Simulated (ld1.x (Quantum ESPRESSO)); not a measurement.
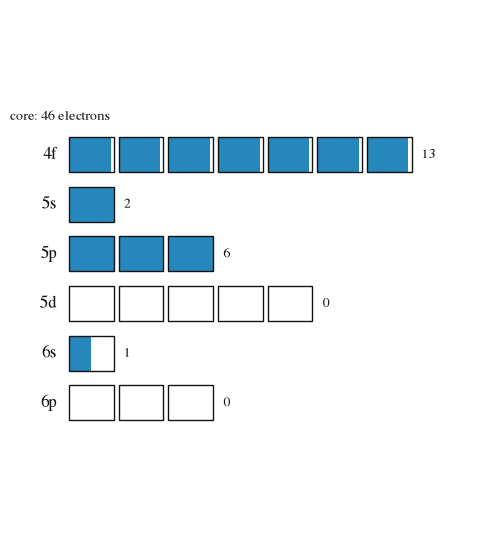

The valence shells of the reference configuration: a box for each of the 2l + 1 orbitals, shaded by the share of the shell that is filled, with the electron count at the right.

# Pseudopotential generation for Tm (part 1 of 2)

System: thulium (Tm, Z = 69), core [Kr] 4d10, reference valence 4f13 5s2 5p6 5d0 6s1 6p0 (an ion of charge +1), valence charge 23.
Method: ultrasoft potential, PBE, scalar-relativistic, made with ld1.x (Quantum ESPRESSO) 7.5.

### Input file
```
 &input
   title='Tm', zed=69., rel=1, dft='PBE', iswitch=3,
   config='[Xe] 4f13 5d0 6s1 6p0',
   nld=4, rlderiv=3.35, eminld=-6.0, emaxld=5.0, deld=0.02
 /
 &inputp
   pseudotype=3, tm=.true., lloc=-1, rcloc=1.65,
   nlcc=.true., new_core_ps=.true., rcore=0.60,
   which_augfun='PSQ', rmatch_augfun_nc=.true.,
   file_pseudopw='Tm.UPF', file_wfcaegen='ae.wfc', file_wfcncgen='nc.wfc', file_beta='beta', file_chi='chi', file_wfcusgen='us.wfc'
 /
8
5S  1  0   2.00   0.00  1.85  2.00  0.0
6S  2  0   1.00   0.00  1.85  2.00  0.0
5P  2  1   6.00   0.00  1.95  2.00  0.0
6P  3  1   0.00   0.00  1.95  2.00  0.0
5D  3  2   0.00   0.00  2.45  3.10  0.0
5D  3  2   0.00   0.90  2.45  3.10  0.0
4F  4  3  13.00   0.00  0.85  0.95  0.0
4F  4  3   0.00   1.95  0.85  0.95  0.0
 &test
   configts(1)='4f13 5s2 5p6 5d0 6s1 6p0'
 /
```

### Input of the test run
```
 &input
   title='Tm', zed=69., rel=1, dft='PBE', iswitch=2,
   config='[Xe] 4f13 5d0 6s1 6p0'
 /
 &test
   file_pseudo='Tm.UPF', nconf=8,
   configts(1)='4f13 5s2 5p6 5d0 6s1 6p0',
   configts(2)='4f13 5s2 5p6 5d0 6s2 6p0',
   configts(3)='4f13 5s2 5p6 5d0 6s0 6p0',
   configts(4)='4f12 5s2 5p6 5d0 6s0 6p0',
   configts(5)='4f11 5s2 5p6 5d0 6s0 6p0',
   configts(6)='4f13 5s2 5p6 5d0 6s0 6p2',
   configts(7)='4f12 5s2 5p6 5d1 6s1 6p0',
   configts(8)='4f13 5s1 5p6 5d0 6s2 6p0'
 /
```

Hardware: 1 CPU thread, shared host.

Run as:
```bash
ld1.x < Tm.in > Tm.out
```

### Output
```
     Program LD1 v.7.5
     --------------------------- All-electron run ----------------------------

     Tm
     scalar relativistic calculation

     atomic number is 69.00
     dft =PBE   lsd =0 sic =0 latt =0  beta=0.20 tr2=1.0E-14
     Exchange-correlation= PBE
                           (   1   4   3   4   0   0   0)
     mesh =1269 r(mesh) = 101.07810 a.u. xmin = -7.00 dx = 0.01250
     1 Ry =  13.60569312 eV, c = 137.03599908

     n l     nl                  e(Ry)          e(Ha)          e(eV)
     1 0     1S 1( 2.00)     -4358.3624     -2179.1812    -59298.5410
     2 0     2S 1( 2.00)      -735.7213      -367.8606    -10009.9981
     2 1     2P 1( 6.00)      -649.5885      -324.7942     -8838.1013
     3 0     3S 1( 2.00)      -165.7256       -82.8628     -2254.8110
     3 1     3P 1( 6.00)      -139.6485       -69.8242     -1900.0145
     4 0     4S 1( 2.00)       -33.0369       -16.5184      -449.4896
     4 1     4P 1( 6.00)       -24.4706       -12.2353      -332.9400
     3 2     3D 1(10.00)      -107.4792       -53.7396     -1462.3285
     5 0     5S 1( 2.00)        -4.4177        -2.2089       -60.1060
     5 1     5P 1( 6.00)        -2.4709        -1.2354       -33.6181
     4 2     4D 1(10.00)       -13.1009        -6.5505      -178.2473
     4 3     4F 1(13.00)        -0.7164        -0.3582        -9.7474
     5 2     5D 1( 0.00)        -0.4824        -0.2412        -6.5631
     6 0     6S 1( 1.00)        -0.6737        -0.3368        -9.1656
     6 1     6P 1( 0.00)        -0.4046        -0.2023        -5.5047

     final scf error:  7.5E-15 reached in  36 iterations

     Etot =  -27134.472786 Ry,  -13567.236393 Ha, -369183.309785 eV

     Ekin =   29497.570896 Ry,   14748.785448 Ha,  401334.897483 eV
     Encl =  -66664.587493 Ry,  -33332.293746 Ha, -907017.919597 eV
     Eh   =   10602.535475 Ry,    5301.267738 Ha,  144254.844003 eV
     Exc  =    -569.991665 Ry,    -284.995832 Ha,   -7755.131673 eV

     normalization and overlap integrals

     s(1S/1S) =  1.000000  <r> =   0.0200  <r2> =    0.0005  r(max) =   0.0126
     s(2S/2S) =  1.000000  <r> =   0.0849  <r2> =    0.0085  r(max) =   0.0718
     s(2P/2P) =  1.000000  <r> =   0.0754  <r2> =    0.0069  r(max) =   0.0588
     s(3S/3S) =  1.000000  <r> =   0.2209  <r2> =    0.0558  r(max) =   0.2026
     s(3P/3P) =  1.000000  <r> =   0.2203  <r2> =    0.0562  r(max) =   0.2001
     s(4S/4S) =  1.000000  <r> =   0.4978  <r2> =    0.2798  r(max) =   0.4623
     s(4P/4P) =  1.000000  <r> =   0.5285  <r2> =    0.3178  r(max) =   0.4860
     s(3D/3D) =  1.000000  <r> =   0.1999  <r2> =    0.0469  r(max) =   0.1638
     s(5S/5S) =  1.000000  <r> =   1.2302  <r2> =    1.7063  r(max) =   1.0952
     s(5P/5P) =  1.000000  <r> =   1.4699  <r2> =    2.4659  r(max) =   1.2566
     s(4D/4D) =  1.000000  <r> =   0.5717  <r2> =    0.3796  r(max) =   0.4983
     s(4F/4F) =  1.000000  <r> =   0.8057  <r2> =    0.9020  r(max) =   0.4983
     s(5D/5D) =  1.000000  <r> =   2.8056  <r2> =    9.6267  r(max) =   1.9707
     s(6S/6S) =  1.000000  <r> =   3.5855  <r2> =   14.5031  r(max) =   3.0907
     s(6P/6P) =  1.000000  <r> =   4.7198  <r2> =   25.1323  r(max) =   4.0690

     ------------------------ End of All-electron run ------------------------

     --------------------- Generating US pseudopotential ---------------------

      Generating local potential from pseudized AE potential:
      Matching radius rcloc =   1.6500

      Local pseudo, rcloc= 1.634 Estimated cut-off energy=     9.17 Ry

      Computing core charge for nlcc:

       r > 0.60 : true rho core
      Core charge pseudized with two Bessel functions
      Integrated core pseudo-charge :  26.03
      Wfc-us  5S rcutus= 1.995  Estimated cut-off energy=    13.84 Ry
      Wfc-us  6S rcutus= 1.995  Estimated cut-off energy=    27.95 Ry
      Wfc-us  5P rcutus= 1.995  Estimated cut-off energy=    20.79 Ry
      Wfc-us  6P rcutus= 1.995  Estimated cut-off energy=    35.43 Ry
      Wfc-us  5D rcutus= 3.130  Estimated cut-off energy=    11.70 Ry
      Wfc-us  5D rcutus= 3.130  Estimated cut-off energy=    21.92 Ry
      Wfc-us  4F rcutus= 0.943  Estimated cut-off energy=   176.88 Ry
      Wfc-us  4F rcutus= 0.943  Estimated cut-off energy=   207.03 Ry

      Problem with multipole  6  2:  6  2 l3=  2     -0.0000121
      Problem with multipole  6  2:  6  2 l3=  4     -0.0000717

     Q pseudized with Bessel functions
     Expected ecutrho=     915.0208 due to l1=  3   l2=  3

     ------------------- End of pseudopotential generation -------------------

     --------------------------- All-electron run ----------------------------

     Tm
     scalar relativistic calculation

     atomic number is 69.00
     dft =PBE   lsd =0 sic =0 latt =0  beta=0.20 tr2=1.0E-14
     Exchange-correlation= PBE
                           (   1   4   3   4   0   0   0)
     mesh =1269 r(mesh) = 101.07810 a.u. xmin = -7.00 dx = 0.01250
     1 Ry =  13.60569312 eV, c = 137.03599908

     n l     nl                  e(Ry)          e(Ha)          e(eV)
     1 0     1S 1( 2.00)     -4358.3624     -2179.1812    -59298.5410
     2 0     2S 1( 2.00)      -735.7213      -367.8606    -10009.9981
     2 1     2P 1( 6.00)      -649.5885      -324.7942     -8838.1013
     3 0     3S 1( 2.00)      -165.7256       -82.8628     -2254.8110
     3 1     3P 1( 6.00)      -139.6485       -69.8242     -1900.0145
     4 0     4S 1( 2.00)       -33.0369       -16.5184      -449.4896
     4 1     4P 1( 6.00)       -24.4706       -12.2353      -332.9400
     3 2     3D 1(10.00)      -107.4792       -53.7396     -1462.3285
     5 0     5S 1( 2.00)        -4.4177        -2.2089       -60.1060
     5 1     5P 1( 6.00)        -2.4709        -1.2354       -33.6181
     4 2     4D 1(10.00)       -13.1009        -6.5505      -178.2473
     4 3     4F 1(13.00)        -0.7164        -0.3582        -9.7474
     5 2     5D 1( 0.00)        -0.4824        -0.2412        -6.5631
     6 0     6S 1( 1.00)        -0.6737        -0.3368        -9.1656
     6 1     6P 1( 0.00)        -0.4046        -0.2023        -5.5047

     final scf error:  7.5E-15 reached in  36 iterations

     Etot =  -27134.472786 Ry,  -13567.236393 Ha, -369183.309785 eV

     Ekin =   29497.570896 Ry,   14748.785448 Ha,  401334.897483 eV
     Encl =  -66664.587493 Ry,  -33332.293746 Ha, -907017.919597 eV
     Eh   =   10602.535475 Ry,    5301.267738 Ha,  144254.844003 eV
     Exc  =    -569.991665 Ry,    -284.995832 Ha,   -7755.131673 eV

     normalization and overlap integrals

     s(1S/1S) =  1.000000  <r> =   0.0200  <r2> =    0.0005  r(max) =   0.0126
     s(2S/2S) =  1.000000  <r> =   0.0849  <r2> =    0.0085  r(max) =   0.0718
     s(2P/2P) =  1.000000  <r> =   0.0754  <r2> =    0.0069  r(max) =   0.0588
     s(3S/3S) =  1.000000  <r> =   0.2209  <r2> =    0.0558  r(max) =   0.2026
     s(3P/3P) =  1.000000  <r> =   0.2203  <r2> =    0.0562  r(max) =   0.2001
     s(4S/4S) =  1.000000  <r> =   0.4978  <r2> =    0.2798  r(max) =   0.4623
     s(4P/4P) =  1.000000  <r> =   0.5285  <r2> =    0.3178  r(max) =   0.4860
     s(3D/3D) =  1.000000  <r> =   0.1999  <r2> =    0.0469  r(max) =   0.1638
     s(5S/5S) =  1.000000  <r> =   1.2302  <r2> =    1.7063  r(max) =   1.0952
     s(5P/5P) =  1.000000  <r> =   1.4699  <r2> =    2.4659  r(max) =   1.2566
     s(4D/4D) =  1.000000  <r> =   0.5717  <r2> =    0.3796  r(max) =   0.4983
     s(4F/4F) =  1.000000  <r> =   0.8057  <r2> =    0.9020  r(max) =   0.4983
     s(5D/5D) =  1.000000  <r> =   2.8056  <r2> =    9.6267  r(max) =   1.9707
     s(6S/6S) =  1.000000  <r> =   3.5855  <r2> =   14.5031  r(max) =   3.0907
     s(6P/6P) =  1.000000  <r> =   4.7198  <r2> =   25.1323  r(max) =   4.0690

     ------------------------ End of All-electron run ------------------------

     Computing logarithmic derivative in   3.35235
     Computing logarithmic derivative in   3.35235
     Computing the partial wave expansion
     R is outside the sphere for l=    0 j= 0.00
     R is outside the sphere for l=    0 j= 0.00
     R is outside the sphere for l=    1 j= 0.00
     R is outside the sphere for l=    1 j= 0.00
     R is outside the sphere for l=    2 j= 0.00
     R is outside the sphere for l=    2 j= 0.00
     R is outside the sphere for l=    3 j= 0.00
     R is outside the sphere for l=    3 j= 0.00

     ---------------------- Testing the pseudopotential ----------------------

     Tm
     scalar relativistic calculation

     atomic number is 69.00   valence charge is 23.00
     dft =PBE   lsd =0 sic =0 latt =0  beta=0.20 tr2=1.0E-14
     mesh =1269 r(mesh) = 101.07810 xmin = -7.00 dx = 0.01250

     n l     nl             e AE (Ry)        e PS (Ry)    De AE-PS (Ry)
     4 3     4F   1(13.00)       -0.71642       -0.71638       -0.00004
     1 0     5S   1( 2.00)       -4.41771       -4.41768       -0.00003
     2 1     5P   1( 6.00)       -2.47088       -2.47087       -0.00002
     3 2     5D   1( 0.00)       -0.48238       -0.48237       -0.00001
     2 0     6S   1( 1.00)       -0.67366       -0.67365       -0.00001
     3 1     6P   1( 0.00)       -0.40459       -0.40458       -0.00001

     eps = 2.5E-15  iter =  7

     Etot =  -27134.472786 Ry,  -13567.236393 Ha, -369183.309785 eV
     Etotps =  -569.511240 Ry,    -284.755620 Ha,   -7748.595159 eV

     Ekin =     226.996819 Ry,     113.498409 Ha,    3088.449055 eV
     Encl =   -1025.239940 Ry,    -512.619970 Ha,  -13949.099996 eV
     Ehrt =     435.686053 Ry,     217.843026 Ha,    5927.810734 eV
     Ecxc =    -175.324091 Ry,     -87.662045 Ha,   -2385.405774 eV
     (Ecc =    -106.844442 Ry,     -53.422221 Ha,   -1453.692689 eV)
     Epseu=     -31.630081 Ry,     -15.815041 Ha,    -430.349179 eV

     ---------------------- End of pseudopotential test ----------------------
```

### Output of the test run (extracts)
```
     ---------------------- Testing the pseudopotential ----------------------

     Tm
     scalar relativistic calculation

     atomic number is 69.00   valence charge is 23.00
     dft =PBE   lsd =0 sic =0 latt =0  beta=0.20 tr2=1.0E-14
     mesh =1269 r(mesh) = 101.07810 xmin = -7.00 dx = 0.01250

     n l     nl             e AE (Ry)        e PS (Ry)    De AE-PS (Ry)
     4 3     4F   1(13.00)       -0.71642       -0.71638       -0.00004
     1 0     5S   1( 2.00)       -4.41771       -4.41768       -0.00003
     2 1     5P   1( 6.00)       -2.47088       -2.47087       -0.00002
     3 2     5D   1( 0.00)       -0.48238       -0.48237       -0.00001
     2 0     6S   1( 1.00)       -0.67366       -0.67365       -0.00001
     3 1     6P   1( 0.00)       -0.40459       -0.40458       -0.00001

     eps = 2.5E-15  iter =  7

     Etot =  -27134.472786 Ry,  -13567.236393 Ha, -369183.309784 eV
     Etotps =  -569.511240 Ry,    -284.755620 Ha,   -7748.595160 eV

     Ekin =     226.996819 Ry,     113.498409 Ha,    3088.449055 eV
     Encl =   -1025.239940 Ry,    -512.619970 Ha,  -13949.099996 eV
     Ehrt =     435.686053 Ry,     217.843026 Ha,    5927.810734 eV
     Ecxc =    -175.324091 Ry,     -87.662045 Ha,   -2385.405774 eV
     (Ecc =    -106.844442 Ry,     -53.422221 Ha,   -1453.692689 eV)
     Epseu=     -31.630081 Ry,     -15.815041 Ha,    -430.349179 eV

     ---------------------- End of pseudopotential test ----------------------

     ---------------------- Testing the pseudopotential ----------------------

     Tm
     scalar relativistic calculation

     atomic number is 69.00   valence charge is 23.00
     dft =PBE   lsd =0 sic =0 latt =0  beta=0.20 tr2=1.0E-14
     mesh =1269 r(mesh) = 101.07810 xmin = -7.00 dx = 0.01250

     n l     nl             e AE (Ry)        e PS (Ry)    De AE-PS (Ry)
     4 3     4F   1(13.00)       -0.22716       -0.22618       -0.00098
     1 0     5S   1( 2.00)       -3.92295       -3.92359        0.00064
     2 1     5P   1( 6.00)       -1.97713       -1.97790        0.00077
     3 2     5D   1( 0.00)       -0.05795       -0.05795        0.00000
     2 0     6S   1( 2.00)       -0.28474       -0.28488        0.00014
     3 1     6P   1( 0.00)       -0.08229       -0.08228       -0.00001

     eps = 7.0E-15  iter = 13

     Etot =  -27134.947358 Ry,  -13567.473679 Ha, -369189.766667 eV
     Etotps =  -569.986049 Ry,    -284.993024 Ha,   -7755.055266 eV
     dEtot_ae =      -0.474572 Ry
     dEtot_ps =      -0.474809 Ry,   Delta E=       0.000237 Ry

     Ekin =     227.229477 Ry,     113.614739 Ha,    3091.614538 eV
     Encl =   -1036.539202 Ry,    -518.269601 Ha,  -14102.834291 eV
     Ehrt =     446.673729 Ry,     223.336865 Ha,    6077.305683 eV
     Ecxc =    -175.614533 Ry,     -87.807267 Ha,   -2389.357448 eV
     (Ecc =    -106.844442 Ry,     -53.422221 Ha,   -1453.692689 eV)
     Epseu=     -31.735520 Ry,     -15.867760 Ha,    -431.783748 eV

     ---------------------- End of pseudopotential test ----------------------

     ---------------------- Testing the pseudopotential ----------------------

     Tm
     scalar relativistic calculation

     atomic number is 69.00   valence charge is 23.00
     dft =PBE   lsd =0 sic =0 latt =0  beta=0.20 tr2=1.0E-14
     mesh =1269 r(mesh) = 101.07810 xmin = -7.00 dx = 0.01250

     n l     nl             e AE (Ry)        e PS (Ry)    De AE-PS (Ry)
     4 3     4F   1(13.00)       -1.29020       -1.29552        0.00532  !
     1 0     5S   1( 2.00)       -4.99841       -4.99729       -0.00112
     2 1     5P   1( 6.00)       -3.04736       -3.04550       -0.00186
     3 2     5D   1( 0.00)       -0.98717       -0.98921        0.00203
     2 0     6S   1( 0.00)       -1.10751       -1.10710       -0.00041
     3 1     6P   1( 0.00)       -0.76244       -0.76200       -0.00044

     eps = 7.7E-15  iter = 12

     Etot =  -27133.583487 Ry,  -13566.791744 Ha, -369171.210254 eV
     Etotps =  -568.621725 Ry,    -284.310863 Ha,   -7736.492698 eV
     dEtot_ae =       0.889299 Ry
     dEtot_ps =       0.889515 Ry,   Delta E=      -0.000215 Ry

     Ekin =     226.395583 Ry,     113.197791 Ha,    3080.268823 eV
     Encl =   -1011.911766 Ry,    -505.955883 Ha,  -13767.760951 eV
     Ehrt =     423.251737 Ry,     211.625868 Ha,    5758.633241 eV
     Ecxc =    -175.004776 Ry,     -87.502388 Ha,   -2381.061284 eV
     (Ecc =    -106.844442 Ry,     -53.422221 Ha,   -1453.692689 eV)
     Epseu=     -31.352502 Ry,     -15.676251 Ha,    -426.572527 eV

     ---------------------- End of pseudopotential test ----------------------

     ---------------------- Testing the pseudopotential ----------------------

     Tm
     scalar relativistic calculation

     atomic number is 69.00   valence charge is 23.00
     dft =PBE   lsd =0 sic =0 latt =0  beta=0.20 tr2=1.0E-14
     mesh =1269 r(mesh) = 101.07810 xmin = -7.00 dx = 0.01250

     n l     nl             e AE (Ry)        e PS (Ry)    De AE-PS (Ry)
     4 3     4F   1(12.00)       -2.62687       -2.77116        0.14428  !
     1 0     5S   1( 2.00)       -6.16400       -6.19807        0.03408  !
     2 1     5P   1( 6.00)       -4.13349       -4.13764        0.00415
     3 2     5D   1( 0.00)       -1.83937       -2.09084        0.25148  !
     2 0     6S   1( 0.00)       -1.76110       -1.80045        0.03935  !
     3 1     6P   1( 0.00)       -1.31400       -1.30827       -0.00574  !

     eps = 3.1E-15  iter = 11

     Etot =  -27131.641578 Ry,  -13565.820789 Ha, -369144.789227 eV
     Etotps =  -566.615574 Ry,    -283.307787 Ha,   -7709.197624 eV
     dEtot_ae =       2.831209 Ry
     dEtot_ps =       2.895665 Ry,   Delta E=      -0.064457 Ry

     Ekin =     220.049798 Ry,     110.024899 Ha,    2993.930029 eV
     Encl =    -979.301920 Ry,    -489.650960 Ha,  -13324.081393 eV
     Ehrt =     395.490806 Ry,     197.745403 Ha,    5380.926535 eV
     Ecxc =    -173.031791 Ry,     -86.515895 Ha,   -2354.217447 eV
     (Ecc =    -106.844442 Ry,     -53.422221 Ha,   -1453.692689 eV)
     Epseu=     -29.822468 Ry,     -14.911234 Ha,    -405.755348 eV

     ---------------------- End of pseudopotential test ----------------------

     ---------------------- Testing the pseudopotential ----------------------

     Tm
     scalar relativistic calculation

     atomic number is 69.00   valence charge is 23.00
     dft =PBE   lsd =0 sic =0 latt =0  beta=0.20 tr2=1.0E-14
     mesh =1269 r(mesh) = 101.07810 xmin = -7.00 dx = 0.01250

     n l     nl             e AE (Ry)        e PS (Ry)    De AE-PS (Ry)
     4 3     4F   1(11.00)       -4.16766       -4.47149        0.30383  !
     1 0     5S   1( 2.00)       -7.45410       -7.58209        0.12799  !
     2 1     5P   1( 6.00)       -5.33241       -5.35430        0.02189  !
     3 2     5D   1( 0.00)       -2.81781       -3.18514        0.36733  !
     2 0     6S   1( 0.00)       -2.49707       -2.76551        0.26844  !
     3 1     6P   1( 0.00)       -1.95602       -1.95298       -0.00304

     eps = 9.2E-15  iter = 19

     Etot =  -27128.256327 Ry,  -13564.128164 Ha, -369098.730550 eV
     Etotps =  -563.004138 Ry,    -281.502069 Ha,   -7660.061531 eV
     dEtot_ae =       6.216459 Ry
     dEtot_ps =       6.507102 Ry,   Delta E=      -0.290643 Ry

     Ekin =     212.798536 Ry,     106.399268 Ha,    2895.271584 eV
     Encl =    -942.069350 Ry,    -471.034675 Ha,  -12817.506473 eV
     Ehrt =     365.431448 Ry,     182.715724 Ha,    4971.948141 eV
     Ecxc =    -170.723226 Ry,     -85.361613 Ha,   -2322.807817 eV
     (Ecc =    -106.844442 Ry,     -53.422221 Ha,   -1453.692689 eV)
     Epseu=     -28.441547 Ry,     -14.220774 Ha,    -386.966966 eV

     ---------------------- End of pseudopotential test ----------------------

     ---------------------- Testing the pseudopotential ----------------------

     Tm
     scalar relativistic calculation

     atomic number is 69.00   valence charge is 23.00
     dft =PBE   lsd =0 sic =0 latt =0  beta=0.20 tr2=1.0E-14
     mesh =1269 r(mesh) = 101.07810 xmin = -7.00 dx = 0.01250

     n l     nl             e AE (Ry)        e PS (Ry)    De AE-PS (Ry)
     4 3     4F   1(13.00)       -0.44379       -0.45420        0.01041  !
     1 0     5S   1( 2.00)       -4.14776       -4.14610       -0.00167
     2 1     5P   1( 6.00)       -2.19940       -2.19643       -0.00296
     3 2     5D   1( 0.00)       -0.20749       -0.20620       -0.00128
     2 0     6S   1( 0.00)       -0.40232       -0.40258        0.00026
     3 1     6P   1( 2.00)       -0.17156       -0.17145       -0.00011

     eps = 5.1E-15  iter = 13

     Etot =  -27134.513420 Ry,  -13567.256710 Ha, -369183.862640 eV
     Etotps =  -569.551544 Ry,    -284.775772 Ha,   -7749.143527 eV
     dEtot_ae =      -0.040634 Ry
     dEtot_ps =      -0.040304 Ry,   Delta E=      -0.000330 Ry

     Ekin =     227.025077 Ry,     113.512538 Ha,    3088.833528 eV
     Encl =   -1031.402394 Ry,    -515.701197 Ha,  -14032.944459 eV
     Ehrt =     441.706265 Ry,     220.853133 Ha,    6009.719895 eV
     Ecxc =    -175.428804 Ry,     -87.714402 Ha,   -2386.830472 eV
     (Ecc =    -106.844442 Ry,     -53.422221 Ha,   -1453.692689 eV)
     Epseu=     -31.451688 Ry,     -15.725844 Ha,    -427.922020 eV

     ---------------------- End of pseudopotential test ----------------------
```

(Continued in part 2.) Outcome of the run: generated, but the overlap operator is not positive, so unusable.

Cost: the calculation behind this took 2.6 s (wall time) on one thread (processor not recorded).
